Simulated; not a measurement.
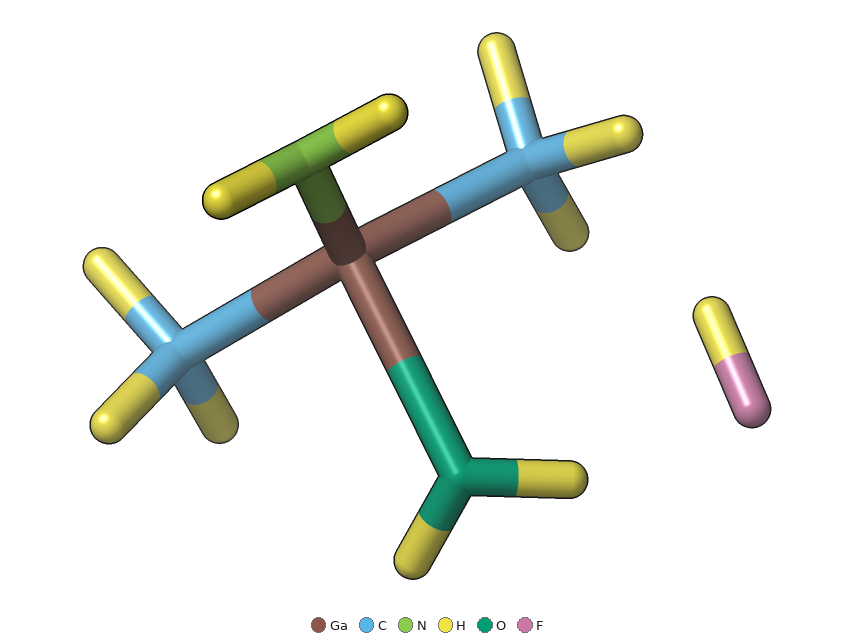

The computed structure is the end point of a PBE0-D4/def2-TZVP optimisation. No frequency run is at hand to confirm it as a minimum. Level of theory: RKS PBE0-D4/def2-TZVPP.

> Give the HOMO energy (Kohn–Sham orbital) at this level.

−6.47 eV.

> What is the HOMO–LUMO gap?

6.65 eV.

> Estimate the dispersion correction.

−27.7 kJ/mol.

Run time: the PBE0-D4/def2-TZVPP run behind this (17 atoms in its input) took 4.2 s on one NVIDIA H100 GPU, with 2 threads (processor not recorded). The GPU was shared with other jobs. The program was a development build.
